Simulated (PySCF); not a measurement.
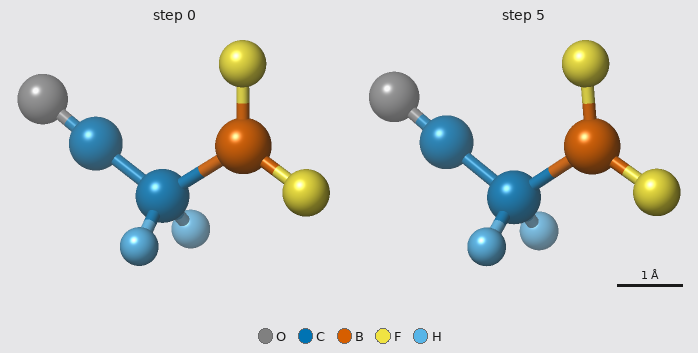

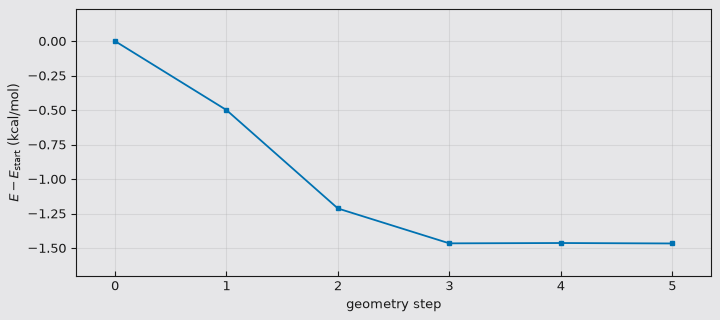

First and last geometry of a relaxation of C$_{2}$H$_{2}$BF$_{2}$O (charge +1), with the history of the run. A ball-and-stick model, seen at a tilt.

The start comes from GFN2-xTB.

The calculation used PBE0-D3(BJ)/def2-SVP geometry optimisation, gas phase in PySCF. 

> What do the curves and the structures tell?

It converged. The largest move after the best rigid fit is that of an F atom, 0.093 Å. By element the largest moves are F 0.093 Å, O 0.051 Å, C 0.049 Å, H 0.033 Å, B 0.007 Å. Among the contacts that change: C–C 1.371 → 1.409 Å, B–C 1.667 → 1.633 Å, B–F 1.286 → 1.296 Å, C–H 1.102 → 1.110 Å. Bond angles that change, for instance: F–B–F 121.7° → 124.7°, B–C–H 106.8° → 109.7°, C–C–H 110.5° → 108.1°. Over 5 geometry steps the energy falls by 1.47 kcal/mol.

```
step  E − E(0), kcal/mol
   0                0.00
   1               -0.50
   2               -1.21
   3               -1.47
   4               -1.46
   5               -1.47
```

The PBE0-D3(BJ)/def2-SVP geometry optimisation behind this (8 atoms in its input) needed 19 s of wall time on one thread of Intel Xeon Platinum 8375C, with a peak memory of 0.39 GiB. The host was shared with other jobs, which can slow a run.
